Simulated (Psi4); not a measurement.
**Excited-state calculation, with input and output: AsH₃ (part 1 of 2)**

AsH₃, SMILES [AsH3], computed with EOM-CCSD/def2-TZVP, RHF (Psi4 1.11).

The geometry comes from this level: PBE0-D4/def2-TZVP.

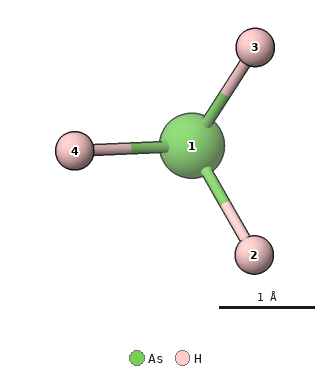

*The input geometry (ball-and-stick view, seen on its broad side; atoms are numbered from 1 in the order of the input).*

Bond lengths as drawn: As–H 1.52 Å.

Input file (calc.py):
```python
import psi4

psi4.set_memory('1600 MB')
psi4.set_num_threads(1)
psi4.set_output_file('psi4.out', False)

mol = psi4.geometry("""
0 1
As    -0.215800     0.487600    -0.346000
H      0.349900     0.630300     1.059400
H     -1.068000    -0.705500     0.061100
H      0.933900    -0.412500    -0.774500
symmetry c1
""")

options = {'basis': 'def2-TZVP', 'reference': 'rhf', 'puream': True, 'scf_type': 'pk', 'num_frozen_docc': 9, 'df_basis_scf': 'def2-universal-jkfit', 'roots_per_irrep': [2]}
psi4.set_options(options)

e_tot, wfn = psi4.energy("eom-ccsd", molecule=mol, return_wfn=True)
print(f'eom-ccsd energy: {e_tot:.10f} Eh')
```

Launch command:
```bash
python calc.py
```

Log:
```
Psi4 1.11 release

   => Loading Basis Set <=

    Name: DEF2-TZVP
    Role: ORBITAL
    Keyword: BASIS

         ---------------------------------------------------------
                                   SCF
                              RHF Reference
                        1 Threads,   1525 MiB Core
         ---------------------------------------------------------

  ==> Geometry <==

    Molecular point group: c1
    Full point group: C1

    Geometry (in Angstrom), charge = 0, multiplicity = 1:

       Center              X                  Y                   Z               Mass
    ------------   -----------------  -----------------  -----------------  -----------------
         AS          -0.011161123744     0.025219846923    -0.017895036217    74.921594570000
         H            0.554538876256     0.167919846923     1.387504963783     1.007825032230
         H           -0.863361123744    -1.167880153077     0.389204963783     1.007825032230
         H            1.138538876256    -0.874880153077    -0.446395036217     1.007825032230

  Running in c1 symmetry.

  Rotational constants: A =      3.74442  B =      3.74426  C =      3.49086 [cm^-1]
  Rotational constants: A = 112254.75169  B = 112250.16875  C = 104653.23335 [MHz]
  Nuclear repulsion =   35.153177936618192

  Charge       = 0
  Multiplicity = 1
  Electrons    = 36
  Nalpha       = 18
  Nbeta        = 18

  ==> Algorithm <==

  SCF Algorithm Type is PK.
  DIIS enabled.
  MOM disabled.
  Fractional occupation disabled.
  Guess Type is SAD.
  Energy threshold   = 1.00e-08
  Density threshold  = 1.00e-08
  Integral threshold = 1.00e-12

  ==> Primary Basis <==

  Basis Set: DEF2-TZVP
    Blend: DEF2-TZVP
    Number of shells: 28
    Number of basis functions: 66
    Number of Cartesian functions: 73
    Spherical Harmonics?: true
    Max angular momentum: 3

  ==> Integral Setup <==

  Using in-core PK algorithm.
   Calculation information:
      Number of atoms:                   4
      Number of AO shells:              28
      Number of primitives:             57
      Number of atomic orbitals:        73
      Number of basis functions:        66

      Integral cutoff                 1.00e-12
      Number of threads:                 1

  Performing in-core PK
  Using 4890732 doubles for integral storage.
  We computed 82621 shell quartets total.
  Whereas there are 82621 unique shell quartets.

  ==> DiskJK: Disk-Based J/K Matrices <==

    J tasked:                  Yes
    K tasked:                  Yes
    wK tasked:                  No
    Memory [MiB]:             1144
    Schwarz Cutoff:          1E-12

  Minimum eigenvalue in the overlap matrix is 1.4554623402E-02.
  Reciprocal condition number of the overlap matrix is 3.0816720757E-03.
    Using symmetric orthogonalization.

  ==> Pre-Iterations <==

  SCF Guess: Superposition of Atomic Densities via on-the-fly atomic UHF (no occupation information).

   -------------------------
    Irrep   Nso     Nmo
   -------------------------
     A         66      66
   -------------------------
    Total      66      66
   -------------------------

  ==> Iterations <==

                        Total Energy        Delta E     RMS |[F,P]|

   @RHF iter SAD: -2232.11445746587378   -2.23211e+03   0.00000e+00
   @RHF iter   1: -2234.87905646442323   -2.76460e+00   3.62988e-02 DIIS/ADIIS
   @RHF iter   2: -2235.47916573307930   -6.00109e-01   2.80012e-02 DIIS/ADIIS
   @RHF iter   3: -2235.92541543309108   -4.46250e-01   2.45782e-03 DIIS/ADIIS
   @RHF iter   4: -2235.93018300508675   -4.76757e-03   3.03483e-04 DIIS/ADIIS
   @RHF iter   5: -2235.93052356422641   -3.40559e-04   6.40638e-05 DIIS
   @RHF iter   6: -2235.93055643180105   -3.28676e-05   1.34570e-05 DIIS
   @RHF iter   7: -2235.93055729396565   -8.62165e-07   1.49698e-06 DIIS
   @RHF iter   8: -2235.93055730598417   -1.20185e-08   2.49195e-07 DIIS
   @RHF iter   9: -2235.93055730628839   -3.04226e-10   3.74475e-08 DIIS
   @RHF iter  10: -2235.93055730630113   -1.27329e-11   6.28826e-09 DIIS
  Energy and wave function converged.

  ==> Post-Iterations <==

    Orbital Energies [Eh]
    ---------------------

    Doubly Occupied:

       1A   -432.570991     2A    -56.296882     3A    -50.141639
       4A    -50.141639     5A    -50.140947     6A     -8.019189
       7A     -5.874004     8A     -5.874004     9A     -5.870466
      10A     -2.107421    11A     -2.107421    12A     -2.102946
      13A     -2.102946    14A     -2.100056    15A     -0.829578
      16A     -0.494282    17A     -0.494277    18A     -0.381258

    Virtual:

      19A      0.139755    20A      0.141672    21A      0.141675
      22A      0.306282    23A      0.306283    24A      0.343486
      25A      0.344598    26A      0.344598    27A      0.429141
      28A      0.543734    29A      0.543736    30A      0.566139
      31A      0.677777    32A      0.677785    33A      0.739872
      34A      1.231248    35A      1.231251    36A      1.251278
      37A      1.288420    38A      1.311866    39A      1.311874
      40A      1.347841    41A      1.347845    42A      1.440001
      43A      1.552655    44A      1.578163    45A      1.578176
      46A      1.973147    47A      1.973161    48A      2.032581
      49A      2.131620    50A      2.280560    51A      2.280586
      52A      2.493139    53A      2.567916    54A      2.567937
      55A      2.717214    56A      2.733872    57A      2.733884
      58A      2.992234    59A      3.249373    60A      3.249384
      61A      3.473504    62A      3.473507    63A      3.484291
      64A      3.880772    65A      3.880777    66A      6.549523

    Final Occupation by Irrep:
              A
    DOCC [    18 ]
    NA   [    18 ]
    NB   [    18 ]

  @RHF Final Energy: -2235.93055730630113

   => Energetics <=

    Nuclear Repulsion Energy =             35.1531779366181922
    One-Electron Energy =               -3186.8675792013827959
    Two-Electron Energy =                 915.7838439584635353
    Total Energy =                      -2235.9305573063011252

Computation Completed

Properties will be evaluated at   0.000000,   0.000000,   0.000000 [a0]

Properties computed using the SCF density matrix

 Multipole Moments:

 ------------------------------------------------------------------------------------
     Multipole            Electronic (a.u.)      Nuclear  (a.u.)        Total (a.u.)
 ------------------------------------------------------------------------------------

 L = 1.  Multiply by 2.5417464519 to convert [e a0] to [Debye]
 Dipole X            :         -0.8295239            0.8719188            0.0423949
 Dipole Y            :          1.8743528           -1.9702011           -0.0958483
 Dipole Z            :         -1.3299707            1.3979791            0.0680085
 Magnitude           :                                                    0.1249375

 ------------------------------------------------------------------------------------

	total time  =          1 seconds =       0.02 minutes
 MINTS: Wrapper to libmints.

   Calculation information:
      Number of threads:                 1
      Number of atoms:                   4
      Number of AO shells:              28
      Number of SO shells:              28
      Number of primitives:             57
      Number of atomic orbitals:        73
      Number of basis functions:        66

      Number of irreps:                  1
      Integral cutoff                 1.00e-12
      Number of functions per irrep: [  66 ]

 OEINTS: Overlap, kinetic, potential, dipole, and quadrupole integrals
         stored in file 35.

      Computing two-electron integrals...done
      Computed 1826503 non-zero two-electron integrals.
        Stored in file 33.

	Wfn Parameters:
	--------------------
	Wavefunction         = CCSD
	Number of irreps     = 1
	Number of MOs        = 66
	Number of active MOs = 57
	AO-Basis             = NONE
	Semicanonical        = false
	Reference            = RHF
	Print Level          = 1

	IRREP	# MOs	# FZDC	# DOCC	# SOCC	# VIRT	# FZVR
	-----	-----	------	------	------	------	------
	 A	   66	    9	    9	    0	    48	    0
	Transforming integrals...
	IWL integrals will be deleted.
	(OO|OO)...
	Presorting SO-basis two-electron integrals.
	Sorting File: SO Ints (nn|nn) nbuckets = 1
	Constructing frozen core operators
	Starting first half-transformation.
	Sorting half-transformed integrals.
	First half integral transformation complete.
	Starting second half-transformation.
	Two-electron integral transformation complete.
	(OO|OV)...
	Starting second half-transformation.
	Two-electron integral transformation complete.
	(OO|VV)...
	Starting second half-transformation.
	Two-electron integral transformation complete.
	(OV|OO)...
	Starting first half-transformation.
	Sorting half-transformed integrals.
	First half integral transformation complete.
	Starting second half-transformation.
	Two-electron integral transformation complete.
	(OV|OV)...
	Starting second half-transformation.
	Two-electron integral transformation complete.
	(OV|VV)...
	Starting second half-transformation.
	Two-electron integral transformation complete.
	(VV|OO)...
	Starting first half-transformation.
	Sorting half-transformed integrals.
	First half integral transformation complete.
	Starting second half-transformation.
	Two-electron integral transformation complete.
	(VV|OV)...
	Starting second half-transformation.
	Two-electron integral transformation complete.
	(VV|VV)...
	Starting second half-transformation.
	Two-electron integral transformation complete.
	Frozen core energy     =  -2139.81934175321976

	Size of irrep 0 of <ab|cd> integrals:      5.308 (MW) /     42.467 (MB)
	Total:                                     5.308 (MW) /     42.467 (MB)

	Size of irrep 0 of <ia|bc> integrals:      0.995 (MW) /      7.963 (MB)
	Total:                                     0.995 (MW) /      7.963 (MB)

	Size of irrep 0 of tijab amplitudes:       0.187 (MW) /      1.493 (MB)
	Total:                                     0.187 (MW) /      1.493 (MB)

	Nuclear Rep. energy          =     35.15317793661819
	SCF energy                   =  -2235.93055730630113
	One-electron energy          =   -237.08841904904801
	Two-electron energy          =    105.82402555935292
	Reference energy             =  -2235.93055730629658

	total time  =          1 seconds =       0.02 minutes
            **************************
            *                        *
            *        CCENERGY        *
            *                        *
            **************************

    Nuclear Rep. energy (wfn)     =   35.153177936618192
    SCF energy          (wfn)     = -2235.930557306301125
    Reference energy    (file100) = -2235.930557306296578

    Input parameters:
    -----------------
    Wave function   =     CCSD
    Reference wfn   =     RHF
    Brueckner       =     No
    Memory (Mbytes) =     1600.0
    Maxiter         =     50
    R_Convergence   =     1.0e-07
    E_Convergence   =     1.0e-06
    Restart         =     Yes
    DIIS            =     Yes
    AO Basis        =     NONE
    ABCD            =     NEW
    Cache Level     =     2
    Cache Type      =     LOW
    Print Level     =     1
    Num. of threads =     1
    # Amps to Print =     10
    Print MP2 Amps? =     No
    Analyze T2 Amps =     No
    Print Pair Ener =     No
    Local CC        =     No
    SCS-MP2         =     False
    SCSN-MP2        =     False
    SCS-CCSD        =     False
```

Time and hardware: the Psi4 run behind this (4 atoms in its input) took 8.7 s (wall time) on one thread of Intel Xeon 6975P-C (Granite Rapids). The host was shared with other jobs.
